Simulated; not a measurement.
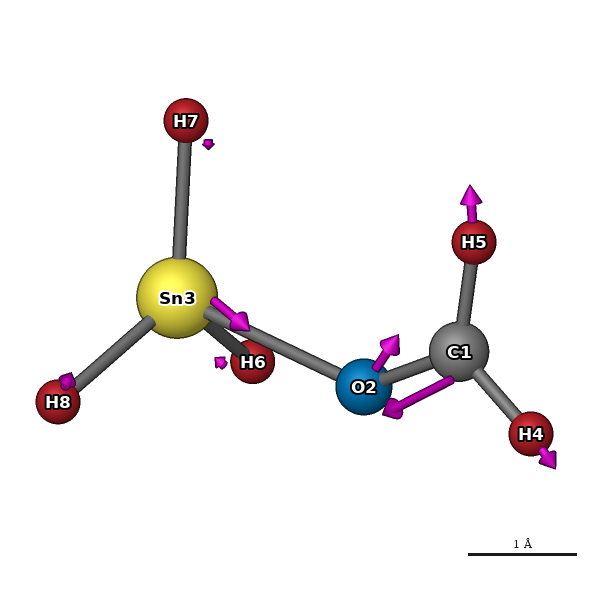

Arrows show the forces on the atoms, 0.7 Å of arrow for 1 eV/Å; forces under a tenth of the largest aren't drawn. State: charge +1, singlet. Level of theory: ωB97M-V/def2-TZVPP.

Q: On which atom is the force largest, and how large is it?

A: On C1: 1.41 eV/Å.

Q: Along which bond is the force strongest?

A: C1–O2, now 1.232 Å: the forces pull its atoms together, so a first step downhill shortens it.

List the force components in the frame of the picture (x right, y up, z towards the viewer), in eV/Å.

```csv
atom,Fx,Fy,Fz
C1,−0.92,−0.47,−0.95
O2,0.31,0.47,0.36
Sn3,0.49,−0.41,0.48
H4,0.19,−0.27,0.14
H5,−0.04,0.52,0.11
H6,−0.13,0.11,0.07
H7,0.01,−0.14,−0.03
H8,0.09,0.21,−0.18
```

The wB97M-V/def2-TZVPP run behind this (8 atoms in its input) needed 9 s on 4 threads (processor not recorded). The program was a development build.
